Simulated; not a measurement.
# What SnO (model cell, started as CsCl type) distorts into, part 2 of 3

Which phase does SnO (model cell, started as CsCl type) fall into along its unstable mode, and how much energy does it gain?

DFT PBEsol, scalar-relativistic, plane waves, PAW.

So far, highest frequency on the path or at a solved wavevector (cm⁻¹): step 2 (response at finite wavevector) 330. Also lowest frequency on the path (cm⁻¹): step 2 -283.

The structure was built from a prototype and need not be the compound's stable phase.

## 6. Relaxation from the frozen mode

Starting from the lowest point found, all atoms and the cell are let go, so that strain and other modes of the same symmetry can join in.

input.yaml

```yaml
crystal:
  lattice:
    - [3.0805550157, 0.0, 0.0]
    - [0.0, 3.0805550157, 0.0]
    - [0.0, 0.0, 3.0805550157]
  atoms:
    - { symbol: Sn, position: [0.0, 0.0185614892, 0.0185614892] }
    - { symbol: O, position: [0.5, 0.3622767435, 0.3622767435] }
kpoints:
  mp_grid: { grid: [12, 12, 12] }
hamiltonian:
  xc: pbesol
scf:
  occupations: { method: methfessel_paxton, width: 0.15 }
output:
  forces: true
  stress: true
  eigenvalues: true
relax:
  adjacent_minimum: "off"
  f_tol: 0.002
  max_steps: 120
  cell: { stress_tol: 0.03 }
```

Run with:

```console
$ dft run input.yaml --threads 4 --pin off --max-ram 7168MiB --backend cpu --events-out ev --progress --plain --runs-dir out
```

Numbers of over 12 decimals in the logs are rounded to 6 here.

What it wrote:

```text
[...]
Crystal: 2 atoms, lattice volume = 29.234 Å³
Basis set: ecut = 420 eV, 587 PW (Γ), exchange–correlation on 48×48×48 points (8 copies of the dense FFT grid, shifted against one another)
Bands: 14, of which v1, the nominal top of the filled ones, is band 10 counted from 1 (9 counted from 0)
Symmetry: 4 space group operations
[...]
k-points: 301 of 1728 (time reversal used)
[...]
SCF iter   1: F=—  HF=-6509.689327 eV  |F-HF|=—  |Δ(HF+E_count)|=         —  Δρ=1.48e-2  dr2=5.41e-2  ethr=1.77e-3  ⟨swp⟩=5.0  Hψ=22147  notcnv=0
[...]
SCF iter   6: F=-6509.675926 eV  HF=-6509.675926 eV  |F-HF|=1.02e-8  |Δ(HF+E_count)|=   2.45e-8  S|Δr|=    0.00e0  Δρ=7.81e-6  dr2=1.45e-8  ethr=4.46e-10  ⟨swp⟩=3.0  Hψ=16828  notcnv=0
SCF 1 converged in 6 iterations: F = -6509.675926 eV  dr2 = 1.45e-8
[...]
relax step   1: F+E_penalty+E_count = -6509.67592610 eV  Δ(F+E_penalty+E_count) = +0.000e0 eV  max|allowed force component| = 1.918e-1 eV/Å  Δτ_max = 0.0000 Å  P = +9.369 GPa  Ω = 29.234 Å³  (6 SCF iters, dr2 threshold 1.00e-7 eV, accepted)
Crystal: 2 atoms, lattice volume = 32.578 Å³
Basis set: ecut = 420 eV, 631 PW (Γ), exchange–correlation on 48×48×48 points (8 copies of the dense FFT grid, shifted against one another)
[...]
SCF iter   5: F=-6509.795348 eV  HF=-6509.795348 eV  |F-HF|=1.11e-8  |Δ(HF+E_count)|=   1.91e-6  S|Δr|=    0.00e0  Δρ=1.43e-5  dr2=3.86e-8  ethr=1.00e-9  ⟨swp⟩=7.0  Hψ=22232  notcnv=0
SCF 2 converged in 5 iterations: F = -6509.795348 eV  dr2 = 3.86e-8
relax step   2: F+E_penalty+E_count = -6509.79534770 eV  Δ(F+E_penalty+E_count) = -1.194e-1 eV  max|allowed force component| = 2.841e-1 eV/Å  Δτ_max = 0.0571 Å  P = -0.037 GPa  Ω = 32.578 Å³  energy of the carried Pulay correction = -1.161e-2 eV  (5 SCF iters, dr2 threshold 2.00e-7 eV, accepted)
Crystal: 2 atoms, lattice volume = 33.599 Å³
Basis set: ecut = 420 eV, 663 PW (Γ), exchange–correlation on 48×48×48 points (8 copies of the dense FFT grid, shifted against one another)
[...]
SCF iter   5: F=-6509.809893 eV  HF=-6509.809893 eV  |F-HF|=8.58e-10  |Δ(HF+E_count)|=   2.82e-7  S|Δr|=    0.00e0  Δρ=6.67e-6  dr2=8.63e-9  ethr=1.00e-9  ⟨swp⟩=5.2  Hψ=18997  notcnv=0
SCF 3 converged in 5 iterations: F = -6509.809893 eV  dr2 = 8.63e-9
relax step   3: F+E_penalty+E_count = -6509.80989251 eV  Δ(F+E_penalty+E_count) = -1.454e-2 eV  max|allowed force component| = 2.518e-1 eV/Å  Δτ_max = 0.0262 Å  P = -1.402 GPa  Ω = 33.599 Å³  energy of the carried Pulay correction = -1.491e-2 eV  (5 SCF iters, dr2 threshold 2.00e-7 eV, accepted)
[... from here on, the SCF cycles and remarks between the steps are left out ...]
relax step   4: F+E_penalty+E_count = -6509.81470487 eV  Δ(F+E_penalty+E_count) = -4.812e-3 eV  max|allowed force component| = 1.718e-1 eV/Å  Δτ_max = 0.0223 Å  P = -1.558 GPa  Ω = 34.181 Å³  energy of the carried Pulay correction = -1.674e-2 eV  (5 SCF iters, dr2 threshold 2.00e-7 eV, accepted)
relax step   5: F+E_penalty+E_count = -6509.82015589 eV  Δ(F+E_penalty+E_count) = -5.451e-3 eV  max|allowed force component| = 4.277e-3 eV/Å  Δτ_max = 0.0136 Å  P = +0.032 GPa  Ω = 34.094 Å³  energy of the carried Pulay correction = -1.647e-2 eV  (5 SCF iters, dr2 threshold 2.00e-7 eV, accepted)
relax step   6: F+E_penalty+E_count = -6509.82011533 eV  Δ(F+E_penalty+E_count) = +4.056e-5 eV  max|allowed force component| = 4.396e-3 eV/Å  Δτ_max = 0.0015 Å  P = -0.076 GPa  Ω = 34.164 Å³  energy of the carried Pulay correction = -1.669e-2 eV  (4 SCF iters, dr2 threshold 1.43e-7 eV, accepted)
relax step   7: F+E_penalty+E_count = -6509.82017963 eV  Δ(F+E_penalty+E_count) = -6.430e-5 eV  max|allowed force component| = 2.309e-4 eV/Å  Δτ_max = 0.0004 Å  P = +0.011 GPa  Ω = 34.149 Å³  energy of the carried Pulay correction = -1.664e-2 eV  (3 SCF iters, dr2 threshold 7.42e-8 eV, accepted)
relax step   8: F+E_penalty+E_count = -6509.85642989 eV  Δ(F+E_penalty+E_count) = -3.625e-2 eV  max|allowed force component| = 4.682e-3 eV/Å  Δτ_max = 0.0000 Å  P = +1.297 GPa  Ω = 34.149 Å³  stress off target by 1.86e0 GPa  SCF on the basis re-selected at this cell (its energy is not comparable with the rows above)  (7 SCF iters)
relax step   9: F+E_penalty+E_count = -6509.85916014 eV  Δ(F+E_penalty+E_count) = -2.730e-3 eV  max|allowed force component| = 1.308e-2 eV/Å  Δτ_max = 0.0166 Å  P = +0.389 GPa  Ω = 35.149 Å³  energy of the carried Pulay correction = -3.239e-3 eV  (5 SCF iters, dr2 threshold 2.00e-7 eV, accepted)
relax step  10: F+E_penalty+E_count = -6509.85690372 eV  Δ(F+E_penalty+E_count) = +2.256e-3 eV  max|allowed force component| = 7.579e-3 eV/Å  Δτ_max = 0.0103 Å  P = -0.318 GPa  Ω = 35.868 Å³  energy of the carried Pulay correction = -5.917e-3 eV  (4 SCF iters, dr2 threshold 2.00e-7 eV, accepted)
relax step  11: F+E_penalty+E_count = -6509.85865096 eV  Δ(F+E_penalty+E_count) = -1.747e-3 eV  max|allowed force component| = 9.188e-3 eV/Å  Δτ_max = 0.0041 Å  P = +0.137 GPa  Ω = 35.486 Å³  energy of the carried Pulay correction = -4.446e-3 eV  (4 SCF iters, dr2 threshold 2.00e-7 eV, accepted)
relax step  12: F+E_penalty+E_count = -6509.85846939 eV  Δ(F+E_penalty+E_count) = +1.816e-4 eV  max|allowed force component| = 5.371e-4 eV/Å  Δτ_max = 0.0001 Å  P = +0.002 GPa  Ω = 35.541 Å³  energy of the carried Pulay correction = -4.652e-3 eV  (3 SCF iters, dr2 threshold 1.33e-7 eV, accepted)
relax step  13: F+E_penalty+E_count = -6509.86357245 eV  Δ(F+E_penalty+E_count) = -5.103e-3 eV  max|allowed force component| = 1.192e-3 eV/Å  Δτ_max = 0.0000 Å  P = +0.049 GPa  Ω = 35.541 Å³  stress off target by 1.68e-1 GPa  SCF on the basis re-selected at this cell (its energy is not comparable with the rows above)  (6 SCF iters)
relax step  14: F+E_penalty+E_count = -6509.86345779 eV  Δ(F+E_penalty+E_count) = +1.147e-4 eV  max|allowed force component| = 5.509e-4 eV/Å  Δτ_max = 0.0017 Å  P = +0.014 GPa  Ω = 35.608 Å³  energy of the carried Pulay correction = -1.848e-4 eV  (4 SCF iters, dr2 threshold 7.02e-8 eV, accepted)
relax step  15: F+E_penalty+E_count = -6509.86365993 eV  Δ(F+E_penalty+E_count) = -2.021e-4 eV  max|allowed force component| = 5.840e-4 eV/Å  Δτ_max = 0.0000 Å  P = +0.015 GPa  Ω = 35.608 Å³  stress off target by 4.50e-2 GPa  SCF on the basis re-selected at this cell (its energy is not comparable with the rows above)  (5 SCF iters)
relax step  16: F+E_penalty+E_count = -6509.86364419 eV  Δ(F+E_penalty+E_count) = +1.574e-5 eV  max|allowed force component| = 5.989e-3 eV/Å  Δτ_max = 0.0001 Å  P = -0.037 GPa  Ω = 35.614 Å³  energy of the carried Pulay correction = -1.716e-5 eV  (4 SCF iters, dr2 threshold 5.05e-9 eV, accepted)
relax step  17: F+E_penalty+E_count = -6509.86363090 eV  Δ(F+E_penalty+E_count) = +1.330e-5 eV  max|allowed force component| = 7.850e-5 eV/Å  Δτ_max = 0.0005 Å  P = +0.001 GPa  Ω = 35.621 Å³  energy of the carried Pulay correction = -3.591e-5 eV  (3 SCF iters, dr2 threshold 8.61e-9 eV, accepted)
[...]
SCF iter   4: F=-6509.863669 eV  HF=-6509.863669 eV  |F-HF|=9.09e-13  |Δ(HF+E_count)|=  4.37e-11  S|Δr|=    0.00e0  Δρ=1.79e-7  dr2=3.94e-12  ethr=1.00e-12  ⟨swp⟩=4.4  Hψ=20270  notcnv=0
SCF 18 converged in 4 iterations: F = -6509.863669 eV  dr2 = 3.94e-12
relax step  18: F+E_penalty+E_count = -6509.86366914 eV  Δ(F+E_penalty+E_count) = -3.825e-5 eV  max|allowed force component| = 5.142e-5 eV/Å  Δτ_max = 0.0000 Å  P = +0.001 GPa  Ω = 35.621 Å³  stress off target by 5.23e-3 GPa  SCF on the basis re-selected at this cell (its energy is not comparable with the rows above)  (4 SCF iters)
[...]
SCF converged after 4 iterations
[...]
Free energy (F): -6509.863669 eV
[...]
Internal energy: -6509.863669 eV  (E = F + TS)
E sigma→0 (E₀):  -6509.863669 eV
Fermi energy:    9.036974 eV
[...]
--- Forces (eV/Å), atoms counted from 1 ---
  atom   1  Sn    -0.00000000     0.00005142     0.00005142
  atom   2  O      0.00000000    -0.00005141    -0.00005141
  max |Σ_I F_I| component: 1.22e-8 eV/Å
--- Stress (GPa, compression-positive) ---
        0.002901       0.000000      -0.000000
        0.000000       0.000123       0.005106
       -0.000000       0.005106       0.000123
  P = ⅓ Tr σ = 0.0010 GPa (0.010 kbar)
--- Band table (eV; the first three rows and the last of 301) ---
  k-point 0: bands = [... 6 lower, 2.3721, 5.4146, 6.0943, 6.4096, 12.6794, 14.9529, 17.6675, 19.5077]
  k-point 1: bands = [... 6 lower, 2.3126, 5.4386, 6.0267, 6.4888, 12.6232, 14.8023, 17.6434, 19.2955]
  k-point 2: bands = [... 6 lower, 2.1404, 5.5063, 5.9364, 6.6483, 12.2826, 14.6672, 17.5763, 19.2354]
  k-point 300: bands = [... 6 lower, 2.8473, 4.1884, 5.7619, 7.2257, 9.5555, 12.0602, 12.3652, 18.4721]
--- Relaxed structure (14 steps of the walk, 14 accepted, 4 SCFs on fresh bases) ---
  F+E_penalty+E_count = -6509.86366914 eV   max|allowed force component| = 5.142e-5 eV/Å   (the final SCF, on the basis selected at the relaxed cell)
  cell:  # Å, volume = 35.6208 Å³
    - [3.187928, 0, 0]
    - [0, 3.345292, 0.131604]
    - [0, 0.131604, 3.345292]
  atoms:
    - { symbol: Sn, position: [0, 0.051300, 0.051300] }
    - { symbol: O, position: [0.500000, 0.329538, 0.329538] }
```

Wall time 55 s (4 threads of Arm Neoverse V2, shared host); peak memory 0.49 GiB.

Relaxation path:

| step | energy less that of the first step (eV) | largest force component (eV/Å) | pressure (GPa) | volume (Å³) |
| --- | --- | --- | --- | --- |
| 1 | 0.0000 | 0.1918 | 9.37 | 29.23 |
| 2 | -0.1194 | 0.2841 | -0.04 | 32.58 |
| 3 | -0.1340 | 0.2518 | -1.40 | 33.60 |
| 4 | -0.1388 | 0.1718 | -1.56 | 34.18 |
| 5 | -0.1442 | 0.0043 | 0.03 | 34.09 |
| 6 | -0.1442 | 0.0044 | -0.08 | 34.16 |
| 7 | -0.1443 | 0.0002 | 0.01 | 34.15 |
| 8* | -0.1805 | 0.0047 | 1.30 | 34.15 |
| 9 | -0.1832 | 0.0131 | 0.39 | 35.15 |
| 10 | -0.1810 | 0.0076 | -0.32 | 35.87 |
| 11 | -0.1827 | 0.0092 | 0.14 | 35.49 |
| 12 | -0.1825 | 0.0005 | 0.00 | 35.54 |
| 13* | -0.1876 | 0.0012 | 0.05 | 35.54 |
| 14 | -0.1875 | 0.0006 | 0.01 | 35.61 |
| 15* | -0.1877 | 0.0006 | 0.02 | 35.61 |
| 16 | -0.1877 | 0.0060 | -0.04 | 35.61 |
| 17 | -0.1877 | 0.0001 | 0.00 | 35.62 |
| 18* | -0.1877 | 0.0001 | 0.00 | 35.62 |

Relaxation steps marked * repeat the geometry before them on a plane-wave basis chosen anew for their cell, so energy and pressure can jump there.

The run keeps the 4 symmetry operations that it works with, so distortions that break them were not tested.

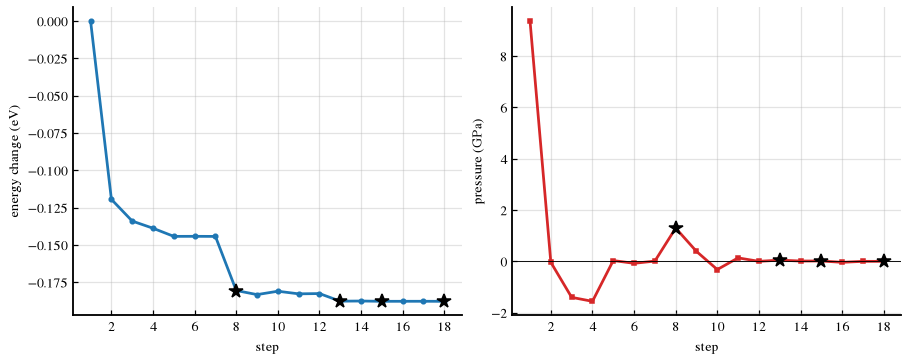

Energy and pressure along the relaxation. Stars mark steps on a basis chosen anew.

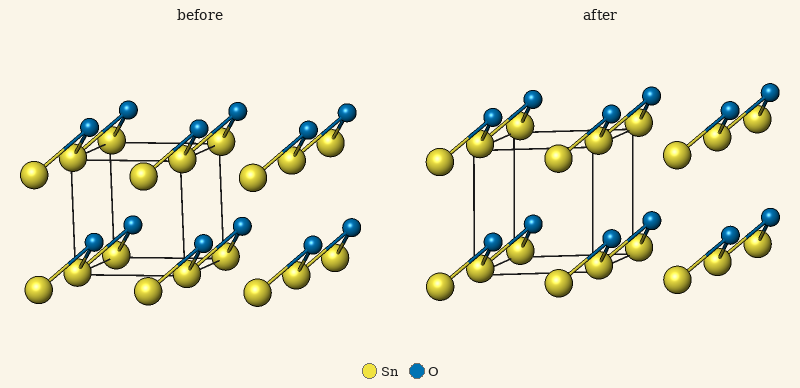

The structure before and after the relaxation, drawn at the same scale.

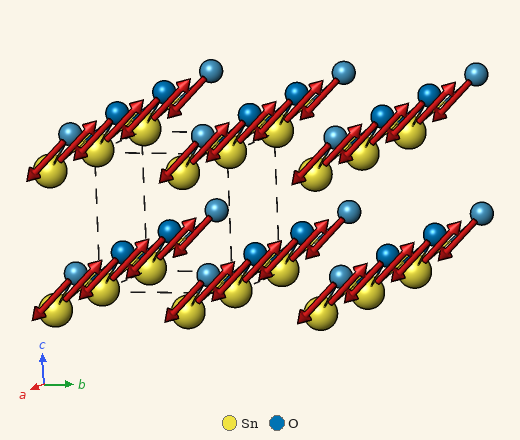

Displacements in the relaxation, exaggerated, measured against the changing cell; the longest in the cell stands for 0.16 Å. 2×3×2 cells are drawn. Some periodic images of atoms are drawn too.

| cell as run | before | after | change |
| --- | --- | --- | --- |
| a (Å) | 3.081 | 3.188 | +3.5 % |
| b (Å) | 3.081 | 3.348 | +8.7 % |
| c (Å) | 3.081 | 3.348 | +8.7 % |
| α (°) | 90.00 | 85.49 | -5.0 % |
| volume (Å³/atom) | 14.62 | 17.81 | +21.8 % |

The atoms that moved most (Å, as changes of fractional coordinates times the final cell):

| atom | dx | dy | dz | length |
| --- | --- | --- | --- | --- |
| Sn1 | 0.000 | 0.114 | 0.114 | 0.161 |
| O2 | 0.000 | -0.114 | -0.114 | 0.161 |

Final coordinates:

```cif
data_structure
_symmetry_space_group_name_H-M 'P 1'
_symmetry_Int_Tables_number 1
_cell_length_a 3.1879
_cell_length_b 3.3479
_cell_length_c 3.3479
_cell_angle_alpha 85.494
_cell_angle_beta 90.000
_cell_angle_gamma 90.000
_cell_volume 35.62
loop_
_atom_site_label
_atom_site_type_symbol
_atom_site_fract_x
_atom_site_fract_y
_atom_site_fract_z
_atom_site_occupancy
Sn1 Sn 0.00000 0.05130 0.05130 1
O2 O 0.50000 0.32954 0.32954 1
```

Numbers from this step:

```yaml
pressure: 0.001049 GPa
volume_per_atom: 17.81 Å³
gap_on_the_k_mesh: 1.037 eV
```

The distorted start has space group Amm2; the relaxation ends in Amm2.

## 7. The new phase in its own primitive cell

The relaxed structure is symmetrised, reduced to its primitive cell and relaxed tightly, as its phonons need.

input.yaml

```yaml
crystal:
  lattice:
    - [3.1879275703, 0.0, 0.0]
    - [0.0, 2.2724209176, 2.4585364708]
    - [0.0, -2.2724209176, 2.4585364708]
  atoms:
    - { symbol: Sn, position: [0.0, 0.0513004104, 0.0513004104] }
    - { symbol: O, position: [0.5, 0.3295378223, 0.3295378223] }
kpoints:
  mp_grid: { grid: [8, 8, 8] }
hamiltonian:
  xc: pbesol
scf:
  occupations: { method: fixed }
output:
  forces: true
  stress: true
  eigenvalues: true
relax:
  adjacent_minimum: "off"
  f_tol: 0.001
  max_steps: 60
  cell: { stress_tol: 0.01 }
```

What it wrote:

```text
[...]
Crystal: 2 atoms, lattice volume = 35.621 Å³
Basis set: ecut = 420 eV, 681 PW (Γ), exchange–correlation on 48×48×48 points (8 copies of the dense FFT grid, shifted against one another)
Bands: 14, of which v1, the nominal top of the filled ones, is band 10 counted from 1 (9 counted from 0)
Symmetry: 4 space group operations
[...]
k-points: 105 of 512 (time reversal used)
[...]
k-point 104: bands = [... 6 lower, 2.8428, 4.1842, 5.7593, 7.2194, 9.5552, 12.0569, 12.3666, 18.4631]
--- Relaxed structure (3 steps of the walk, 3 accepted, 1 SCFs on fresh bases) ---
[...]
cell:  # Å, volume = 35.6306 Å³
    - [3.188528, 0.0, 0.0]
    - [0.0, 2.271753, 2.459472]
    - [0.0, -2.271753, 2.459472]
  atoms:
    - { symbol: Sn, position: [0.0, 0.051393, 0.051393] }
    - { symbol: O, position: [0.5, 0.329445, 0.329445] }
[key lines of the parts left out:]
SCF converged after 6 iterations
Free energy (F): -6509.863478 eV
Fermi energy:    8.514991 eV
P = ⅓ Tr σ = 0.0009 GPa (0.009 kbar)
```

Run time: 5.2 s. Hardware: 4 threads; peak memory 0.38 GiB.

Little changed from the start: no atom moved by 0.005 Å and no cell edge by 0.1 %.

Numbers from this step:

```
pressure           : 8.67e-4 GPa
gap on the k-mesh  : 1.040 eV
volume per atom    : 17.82 Å³
direct gap on mesh : 1.399 eV
```

The largest force component left is 0.14 meV/Å and the pressure is 0.001 GPa, within the tolerances set. The cell now holds 17.82 Å³/atom.

[end of part 2 of 3]

[Logs are printed without paths, hosts, clocks, repeated set-up lines and the standing remarks that a program may print on its own settings, such as how far it seeks lower states.]

[Hosts, paths, dates, database ids (printed as entryN), source tags and the programs' standing remarks are cut or masked in the printed files.]
